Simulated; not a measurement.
# CaO (001) on Ta(100): work function and capacitance, part 2 of 7

Wanted: Δφ, ε and EOT of CaO (001) on Ta(100).

Plane-wave DFT, PBEsol, built-in PAW.

So far, work function, upper face (eV): step 2 (the bare metal) 3.75.

### Step 3. Film on the metal, relaxed, 7 atoms, units 1

System of this step: 1 unit of CaO (001) on Ta(100). The cell holds 7 atoms: 5 Ta, 1 Ca and 1 O. Its edges and angles: a = 3.401 Å, b = 3.401 Å, c = 26.956 Å, α = 90.0°, β = 90.0°, γ = 90.0°. Regions: metal, 5 atoms (5 Ta); film, 2 atoms (1 Ca and 1 O). Vacuum lies along c.

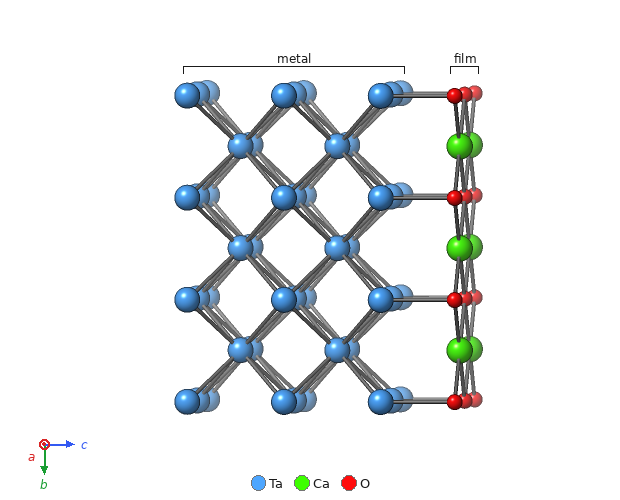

The cell of this step (tantalum blue, calcium green, oxygen red). 2×3×1 cells are drawn. Some periodic images of atoms are drawn too.

The structure is relaxed first, because levels and dipoles at a surface follow the positions of the outer atoms.

Input file input.yaml:

```yaml
crystal:
  lattice:
    - [3.40118362, 0.0, 0.0]
    - [0.0, 3.40118362, 0.0]
    - [0.0, 0.0, 26.9556327406]
  atoms:
    - { symbol: Ta, position: [0.0, 0.0, 0.3338819788] }
    - { symbol: Ta, position: [0.5, 0.5, 0.3939587799] }
    - { symbol: Ta, position: [0.0, 0.0, 0.4540355809] }
    - { symbol: Ta, position: [0.5, 0.5, 0.514112382] }
    - { symbol: Ta, position: [0.0, 0.0, 0.574189183] }
    - { symbol: Ca, position: [0.5, 0.5, 0.6661180212] }
    - { symbol: O, position: [0.0, 0.0, 0.6661180212] }
kpoints:
  mp_grid: { grid: [10, 10, 1] }
hamiltonian:
  xc: pbesol
scf:
  occupations: { method: fermi_dirac, width: 0.1 }
  convergence: { dr2_threshold: 1.0e-09 }
efield:
  axis: 3
  dipole_correction: true
  ramp_position: 0.97
  ramp_width: 0.06
relax:
  f_tol: 0.005
  max_steps: 90
  constraints: [{ sites: [0, 1] }]
output:
  write_potential: true
  write_density: true
  volumetric_format: npy
```

Command:

```console
$ dft run input.yaml --threads 4 --pin off --max-ram 8192MiB --backend cpu --events-out ev --progress --plain --runs-dir out
```

Numbers of over 12 decimals in the logs are rounded to 6 here.

Log:

```text
[...]
Crystal: 7 atoms, lattice volume = 311.824 Å³
Basis set: ecut = 420 eV, 6103 PW (Γ), exchange–correlation on 48×48×384 points (8 copies of the dense FFT grid, shifted against one another)
Bands: 49, of which v1, the nominal top of the filled ones, is band 41 counted from 1 (40 counted from 0)
Symmetry: 8 space group operations
[...]
k-points: 21 of 100
[...]
SCF iter   1: F=—  HF=-51386.370062 eV  |F-HF|=—  |Δ(HF+E_count)|=         —  Δρ=8.38e-3  dr2=2.89e0  ethr=1.77e-3  p=0.128 e·Å  D=7.46e-2 V/Å  ΔV_dip=-2.01 eV  dr2_dipole=4.82e-1  V_vac-E_F(+/−)=2.09/4.10 eV  ⟨swp⟩=10.2  Hψ=4883  notcnv=0
[...]
SCF iter  12: F=-51386.255297 eV  HF=-51386.255297 eV  |F-HF|=4.87e-10  |Δ(HF+E_count)|=  5.17e-10  Δρ=2.06e-7  dr2=2.52e-10  ethr=1.23e-12  p=0.138 e·Å  D=8.00e-2 V/Å  ΔV_dip=-2.16 eV  dr2_dipole=5.74e-12  V_vac-E_F(+/−)=1.77/3.92 eV  ⟨swp⟩=9.7  Hψ=6743  notcnv=0
SCF 1 converged in 12 iterations: F = -51386.255297 eV  dr2 = 2.52e-10
[...]
relax step   1: F+E_penalty+E_count = -51386.25529662 eV  Δ(F+E_penalty+E_count) = +0.000e0 eV  max|allowed force component| = 1.606e0 eV/Å  Δτ_max = 0.0000 Å  (12 SCF iters, accepted)
[...]
SCF iter   1: F=—  HF=-51386.919124 eV  |F-HF|=—  |Δ(HF+E_count)|=         —  Δρ=1.46e-2  dr2=7.12e0  ethr=3.10e-3  p=0.138 e·Å  D=8.00e-2 V/Å  ΔV_dip=-2.16 eV  dr2_dipole=8.03e-1  V_vac-E_F(+/−)=1.84/4.00 eV  ⟨swp⟩=8.0  Hψ=3333  notcnv=0
[...]
SCF iter  13: F=-51386.560623 eV  HF=-51386.560623 eV  |F-HF|=9.46e-11  |Δ(HF+E_count)|=   9.28e-9  Δρ=2.47e-7  dr2=6.38e-10  ethr=1.23e-12  p=0.114 e·Å  D=6.62e-2 V/Å  ΔV_dip=-1.78 eV  dr2_dipole=8.87e-11  V_vac-E_F(+/−)=2.16/3.94 eV  ⟨swp⟩=10.3  Hψ=6751  notcnv=0
SCF 2 converged in 13 iterations: F = -51386.560623 eV  dr2 = 6.38e-10
[...]
relax step   2: F+E_penalty+E_count = -51386.56062280 eV  Δ(F+E_penalty+E_count) = -3.053e-1 eV  max|allowed force component| = 1.025e0 eV/Å  Δτ_max = 0.1950 Å  (13 SCF iters, accepted)
iter 1 solved again at ethr=1.32e-3 eV; its pass at ethr=3.10e-3 eV (dr2=1.07e0 eV) is discarded
[...]
SCF iter  15: F=-51386.816022 eV  HF=-51386.816022 eV  |F-HF|=3.57e-10  |Δ(HF+E_count)|=   1.67e-9  Δρ=1.05e-7  dr2=3.99e-10  ethr=1.23e-12  p=0.093 e·Å  D=5.39e-2 V/Å  ΔV_dip=-1.45 eV  dr2_dipole=2.86e-10  V_vac-E_F(+/−)=2.49/3.94 eV  ⟨swp⟩=10.0  Hψ=6404  notcnv=0
SCF 3 converged in 15 iterations: F = -51386.816022 eV  dr2 = 3.99e-10
relax step   3: F+E_penalty+E_count = -51386.81602174 eV  Δ(F+E_penalty+E_count) = -2.554e-1 eV  max|allowed force component| = 6.905e-1 eV/Å  Δτ_max = 0.1946 Å  (15 SCF iters, accepted)
[...]
relax step   4: F+E_penalty+E_count = -51386.91267386 eV  Δ(F+E_penalty+E_count) = -9.665e-2 eV  max|allowed force component| = 3.477e-1 eV/Å  Δτ_max = 0.1949 Å  (12 SCF iters, accepted)
[...]
relax step   5: F+E_penalty+E_count = -51386.96198352 eV  Δ(F+E_penalty+E_count) = -4.931e-2 eV  max|allowed force component| = 1.552e-1 eV/Å  Δτ_max = 0.1951 Å  (12 SCF iters, accepted)
[...]
relax step   6: F+E_penalty+E_count = -51386.96354957 eV  Δ(F+E_penalty+E_count) = -1.566e-3 eV  max|allowed force component| = 1.346e-2 eV/Å  Δτ_max = 0.0176 Å  (10 SCF iters, accepted)
[...]
relax step   7: F+E_penalty+E_count = -51386.96357433 eV  Δ(F+E_penalty+E_count) = -2.476e-5 eV  max|allowed force component| = 6.036e-3 eV/Å  Δτ_max = 0.0032 Å  (9 SCF iters, accepted)
SCF iter   1: F=—  HF=-51386.963287 eV  |F-HF|=—  |Δ(HF+E_count)|=         —  Δρ=1.40e-5  dr2=4.69e-6  ethr=5.64e-8  p=0.078 e·Å  D=4.53e-2 V/Å  ΔV_dip=-1.22 eV  dr2_dipole=2.32e-6  V_vac-E_F(+/−)=2.71/3.93 eV  ⟨swp⟩=2.0  Hψ=1731  notcnv=0
[...]
SCF iter   6: F=-51386.963576 eV  HF=-51386.963576 eV  |F-HF|=0.00e0  |Δ(HF+E_count)|=  2.55e-10  Δρ=9.03e-8  dr2=9.84e-11  ethr=1.23e-12  p=0.078 e·Å  D=4.53e-2 V/Å  ΔV_dip=-1.22 eV  dr2_dipole=3.66e-11  V_vac-E_F(+/−)=2.71/3.93 eV  ⟨swp⟩=9.0  Hψ=6195  notcnv=0
SCF 8 converged in 6 iterations: F = -51386.963576 eV  dr2 = 9.84e-11
relax step   8: F+E_penalty+E_count = -51386.96357550 eV  Δ(F+E_penalty+E_count) = -1.176e-6 eV  max|allowed force component| = 8.751e-5 eV/Å  Δτ_max = 0.0004 Å  (6 SCF iters, accepted)
NSCF: frozen V_eff on 21 k-points
[...]
SCF converged after 6 iterations
Free energy (F): -51386.963576 eV
[...]
Internal energy: -51386.764664 eV  (E = F + TS)
E sigma→0 (E₀):  -51386.864120 eV
Entropy (-TS):   -0.198912 eV (-28.416 meV/atom)
Fermi energy:    4.499449 eV
Dipole field:    D = 0.045297 V/Å  (p = 0.078058 e·Å, saw-weighted, corrected)
Work function:   Φ+ = 2.7078 eV   Φ− = 3.9289 eV
[...]
--- Forces (eV/Å), atoms counted from 1 ---
  atom   1  Ta     0.00000000     0.00000000     2.03403593
  atom   2  Ta     0.00000000     0.00000000    -2.03397846
  atom   3  Ta    -0.00000000     0.00000000     0.00002286
  atom   4  Ta    -0.00000000     0.00000000     0.00007845
  atom   5  Ta    -0.00000000     0.00000000    -0.00008751
  atom   6  Ca     0.00000000     0.00000000    -0.00008004
  atom   7  O      0.00000000     0.00000000     0.00000277
  max |Σ_I F_I| component: 6.00e-6 eV/Å
--- Band table (eV; the first three rows and the last of 21) ---
  k-point 0: bands = [... 37 lower, 4.5185, 4.6523, 5.0525, 5.0525, 5.1901, 5.1901, 5.3141, 5.4007, ... 4 higher]
  k-point 1: bands = [... 37 lower, 4.3798, 4.4154, 4.4835, 4.8958, 5.0199, 5.1934, 5.5200, 5.6182, ... 4 higher]
  k-point 2: bands = [... 37 lower, 4.0072, 4.1652, 4.5446, 4.5482, 4.8204, 5.1839, 5.4753, 5.7114, ... 4 higher]
  k-point 20: bands = [... 37 lower, 3.7374, 3.7374, 4.2849, 4.2849, 5.4459, 5.4459, 6.4698, 6.4698, ... 4 higher]
--- Relaxed structure (8 steps of the walk, 8 accepted, 0 SCFs on fresh bases) ---
  F+E_penalty+E_count = -51386.96357550 eV   max|allowed force component| = 8.751e-5 eV/Å
  atoms:
    - { symbol: Ta, position: [0.0, 0.0, 0.3338819788] }
    - { symbol: Ta, position: [0.500000, 0.500000, 0.3939587799] }
    - { symbol: Ta, position: [0, 0.0, 0.451131] }
    - { symbol: Ta, position: [0.500000, 0.500000, 0.513091] }
    - { symbol: Ta, position: [0, 0.0, 0.563661] }
    - { symbol: Ca, position: [0.500000, 0.500000, 0.647476] }
    - { symbol: O, position: [0, 0.0, 0.640363] }
```

Wall time 70 s (4 threads of Arm Neoverse V1, shared host); peak memory 0.73 GiB; 4.5 min of CPU time.

This run has no spin polarisation although its electron count is odd.

Relaxation path:

| step | energy less that of the first step (eV) | largest force component (eV/Å) |
| --- | --- | --- |
| 1 | 0.0000 | 1.6065 |
| 2 | -0.3053 | 1.0246 |
| 3 | -0.5607 | 0.6905 |
| 4 | -0.6574 | 0.3477 |
| 5 | -0.7067 | 0.1552 |
| 6 | -0.7083 | 0.0135 |
| 7 | -0.7083 | 0.0060 |
| 8 | -0.7083 | 0.0001 |

The run keeps the 8 symmetry operations that it works with, so distortions that break them were not tested.

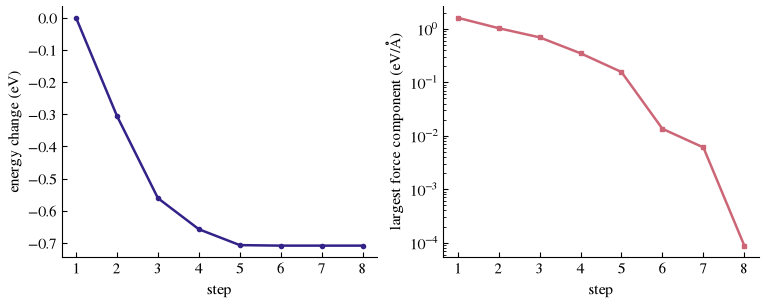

Energy and largest force along the relaxation.

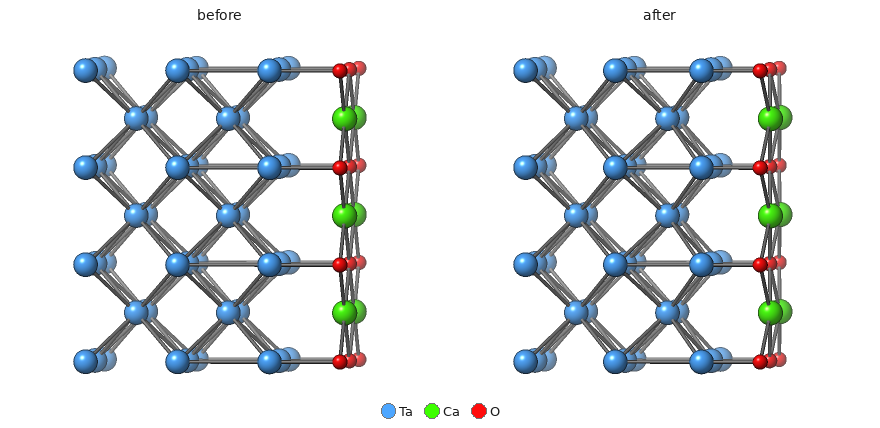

The structure before and after the relaxation, drawn at the same scale.

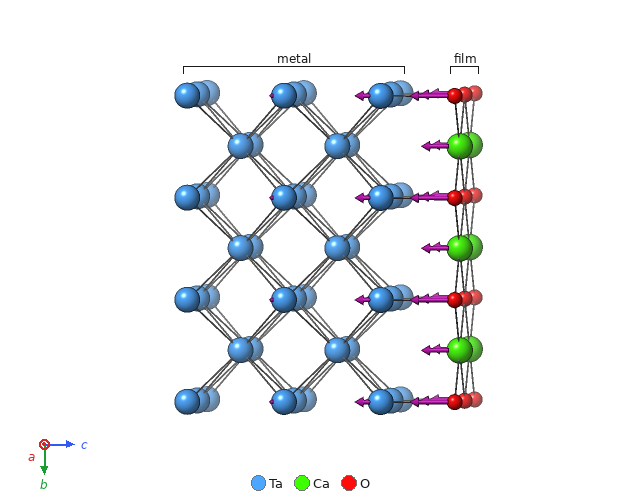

Displacements in the relaxation, exaggerated; the longest in the cell stands for 0.69 Å. 2×3×1 cells are drawn. Some periodic images of atoms are drawn too.

The atoms that moved most (Å):

| atom | dx | dy | dz | length |
| --- | --- | --- | --- | --- |
| O7 | 0.000 | 0.000 | -0.694 | 0.694 |
| Ca6 | 0.000 | 0.000 | -0.503 | 0.503 |
| Ta5 | 0.000 | 0.000 | -0.284 | 0.284 |
| Ta3 | 0.000 | 0.000 | -0.078 | 0.078 |
| Ta4 | 0.000 | 0.000 | -0.028 | 0.028 |

Numbers from this step:

| Property | Result |
| --- | --- |
| energy at zero smearing | -51386.8641 eV |
| work function, upper face | 2.708 eV |
| work function, lower face | 3.929 eV |
| dipole along the normal | 0.07806 e·Å |
| step between the vacuum levels | -1.221 eV |

Running mean over 1.619 and then 2.405 Å of the planar mean; the ramp of the sawtooth is left out. Electron's electrostatic potential energy less the Fermi level against z:

| z (Å) | electron's electrostatic potential energy less the Fermi level (eV) |
| --- | --- |
| 4 | 3.93 |
| 6 | 3.67 |
| 8 | -2.67 |
| 10 | -9.67 |
| 12 | -9.76 |
| 14 | -10.4 |
| 16 | -7.96 |
| 18 | -5.77 |
| 20 | 1.75 |
| 22 | 2.65 |

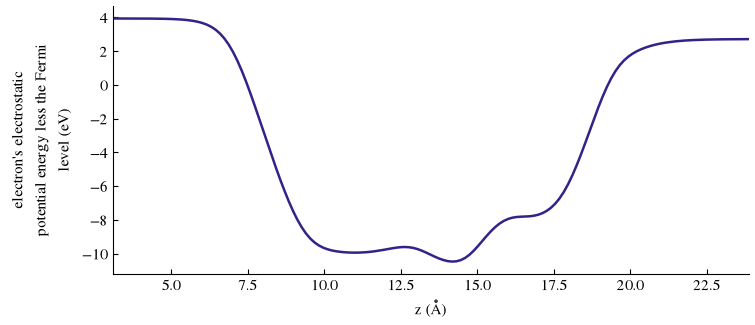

Electron's electrostatic potential energy less the Fermi level against z.

The relaxation took 8 steps and lowered the energy by 0.71 eV; the largest force on the free atoms ends at 8.8e-5 eV/Å.

The work function is now 2.71 eV, -1.04 eV from the bare metal.

### Step 4. Single point, 7 atoms, units 1, field 0.1 V/Å

A sawtooth potential applies the field, turning back in the middle of the vacuum. With the dipole correction the typed value is the field outside the slab. The induced dipole is small, so the SCF threshold is tight.

Input file input.yaml:

```yaml
crystal:
  lattice:
    - [3.40118362, 0.0, 0.0]
    - [0.0, 3.40118362, 0.0]
    - [0.0, 0.0, 26.9556327406]
  atoms:
    - { symbol: Ta, position: [0.0, 0.0, 0.3338819788] }
    - { symbol: Ta, position: [0.5, 0.5, 0.3939587799] }
    - { symbol: Ta, position: [0.0, 0.0, 0.451130626] }
    - { symbol: Ta, position: [0.5, 0.5, 0.5130906167] }
    - { symbol: Ta, position: [0.0, 0.0, 0.5636610976] }
    - { symbol: Ca, position: [0.5, 0.5, 0.647475584] }
    - { symbol: O, position: [0.0, 0.0, 0.6403631399] }
kpoints:
  mp_grid: { grid: [10, 10, 1] }
hamiltonian:
  xc: pbesol
scf:
  occupations: { method: fermi_dirac, width: 0.1 }
  convergence: { dr2_threshold: 1.0e-10 }
efield:
  axis: 3
  dipole_correction: true
  ramp_position: 0.97
  ramp_width: 0.06
  amplitude: 0.1
output:
  write_potential: true
  write_density: true
  volumetric_format: npy
```

Log:

```text
[...]
Crystal: 7 atoms, lattice volume = 311.824 Å³
Basis set: ecut = 420 eV, 6103 PW (Γ)
Bands: 49, of which v1, the nominal top of the filled ones, is band 41 counted from 1 (40 counted from 0)
Symmetry: 8 space group operations
[...]
k-points: 21 of 100
[...]
SCF iter   1: F=—  HF=-51393.432501 eV  |F-HF|=—  |Δ(HF+E_count)|=         —  Δρ=5.43e-2  dr2=7.01e1  ethr=3.10e-3  p=0.075 e·Å  D=4.38e-2 V/Å  ΔV_dip=-1.18 eV  dr2_dipole=8.10e0  V_vac-E_F(+/−)=8.25/6.96 eV  ⟨swp⟩=13.0  Hψ=5624  notcnv=0
[...]
SCF iter  24: F=-51386.976104 eV  HF=-51386.976104 eV  |F-HF|=4.37e-11  |Δ(HF+E_count)|=  3.64e-11  Δρ=4.45e-8  dr2=1.39e-11  ethr=1.00e-12  p=0.170 e·Å  D=9.84e-2 V/Å  ΔV_dip=-2.65 eV  dr2_dipole=3.90e-12  V_vac-E_F(+/−)=3.16/3.34 eV  ⟨swp⟩=15.1  Hψ=4654  notcnv=0
SCF 1 converged in 24 iterations: F = -51386.976104 eV  dr2 = 1.39e-11
[...]
SCF converged after 24 iterations
Free energy (F): -51386.976104 eV
[...]
Internal energy: -51386.777352 eV  (E = F + TS)
E sigma→0 (E₀):  -51386.876728 eV
Entropy (-TS):   -0.198752 eV (-28.393 meV/atom)
Fermi energy:    4.518238 eV
Dipole field:    D = 0.098364 V/Å  (p = 0.169506 e·Å, saw-weighted, corrected)
Work function:   not extracted (applied field tilts the vacuum); planar V_es + V_field profile in the machine report
[...]
--- Band table (eV; the first three rows and the last of 21) ---
  k-point 0: bands = [... 37 lower, 4.5138, 4.6709, 5.0720, 5.0720, 5.2086, 5.2086, 5.3266, 5.4195, ... 4 higher]
  k-point 1: bands = [... 37 lower, 4.3983, 4.4260, 4.5024, 4.9116, 5.0389, 5.2091, 5.5389, 5.6329, ... 4 higher]
  k-point 2: bands = [... 37 lower, 4.0259, 4.1789, 4.5634, 4.5719, 4.8513, 5.2028, 5.4843, 5.7282, ... 4 higher]
  k-point 20: bands = [... 37 lower, 3.7560, 3.7560, 4.3023, 4.3023, 5.4595, 5.4595, 6.4875, 6.4875, ... 4 higher]
```

It took 26 s on 4 threads; peak memory 0.77 GiB.

The column dr2 measures how far the density is from self-consistency, as an energy; F and HF (Harris–Foulkes) agree once it is small.

Numbers from this step:

```
energy at zero smearing : -51386.8767 eV
dipole along the normal : 0.1695 e·Å
```

The dipole is 0.170 e·Å.

### Step 5. Single point, 7 atoms, units 1, field -0.1 V/Å

Edit input.yaml of step 4 so:

```diff
@@ -25,3 +25,3 @@
   ramp_width: 0.06
-  amplitude: 0.1
+  amplitude: -0.1
 output:
```

Log:

```text
[...]
Crystal: 7 atoms, lattice volume = 311.824 Å³
Basis set: ecut = 420 eV, 6103 PW (Γ)
Bands: 49, of which v1, the nominal top of the filled ones, is band 41 counted from 1 (40 counted from 0)
Symmetry: 8 space group operations
[...]
k-points: 21 of 100
[...]
SCF iter   1: F=—  HF=-51393.446012 eV  |F-HF|=—  |Δ(HF+E_count)|=         —  Δρ=5.43e-2  dr2=7.01e1  ethr=3.10e-3  p=-0.075 e·Å  D=-4.37e-2 V/Å  ΔV_dip=1.18 eV  dr2_dipole=7.79e0  V_vac-E_F(+/−)=6.94/8.24 eV  ⟨swp⟩=13.0  Hψ=5637  notcnv=0
[...]
SCF iter  22: F=-51386.960502 eV  HF=-51386.960502 eV  |F-HF|=1.46e-11  |Δ(HF+E_count)|=  3.71e-10  Δρ=5.52e-8  dr2=3.38e-11  ethr=1.00e-12  p=-0.014 e·Å  D=-7.99e-3 V/Å  ΔV_dip=0.22 eV  dr2_dipole=9.28e-13  V_vac-E_F(+/−)=2.20/4.47 eV  ⟨swp⟩=17.5  Hψ=5143  notcnv=0
SCF 1 converged in 22 iterations: F = -51386.960502 eV  dr2 = 3.38e-11
[...]
SCF converged after 22 iterations
Free energy (F): -51386.960502 eV
[...]
Internal energy: -51386.761476 eV  (E = F + TS)
E sigma→0 (E₀):  -51386.860989 eV
Entropy (-TS):   -0.199026 eV (-28.432 meV/atom)
Fermi energy:    4.477126 eV
Dipole field:    D = -0.007989 V/Å  (p = -0.013766 e·Å, saw-weighted, corrected)
Work function:   not extracted (applied field tilts the vacuum); planar V_es + V_field profile in the machine report
[...]
--- Band table (eV; the first three rows and the last of 21) ---
  k-point 0: bands = [... 37 lower, 4.5196, 4.6301, 5.0296, 5.0296, 5.1680, 5.1680, 5.2972, 5.3784, ... 4 higher]
  k-point 1: bands = [... 37 lower, 4.3577, 4.4039, 4.4611, 4.8764, 4.9975, 5.1743, 5.4975, 5.5995, ... 4 higher]
  k-point 2: bands = [... 37 lower, 3.9849, 4.1479, 4.5204, 4.5223, 4.7870, 5.1613, 5.4624, 5.6909, ... 4 higher]
  k-point 20: bands = [... 37 lower, 3.7152, 3.7152, 4.2638, 4.2638, 5.4282, 5.4282, 6.4488, 6.4488, ... 4 higher]
```

The job ended after 25 s (4 threads; peak memory 0.76 GiB).

Numbers from this step:

* energy at zero smearing: -51386.8610 eV
* dipole along the normal: -0.01377 e·Å

The dipole is -0.0138 e·Å.

(Continued in part 3 of 7.)

[Logs are printed without paths, hosts, clocks, repeated set-up lines and the standing remarks that a program may print on its own settings, such as how far it seeks lower states.]

[Hosts, paths, dates, database ids (printed as entryN), source tags and the programs' standing remarks are cut or masked in the printed files.]

[Maps of the electrostatic potential energy from the program leave out the sawtooth potential of an applied field or a dipole correction, so their vacuum need not be flat; planar profiles and work functions include it.]
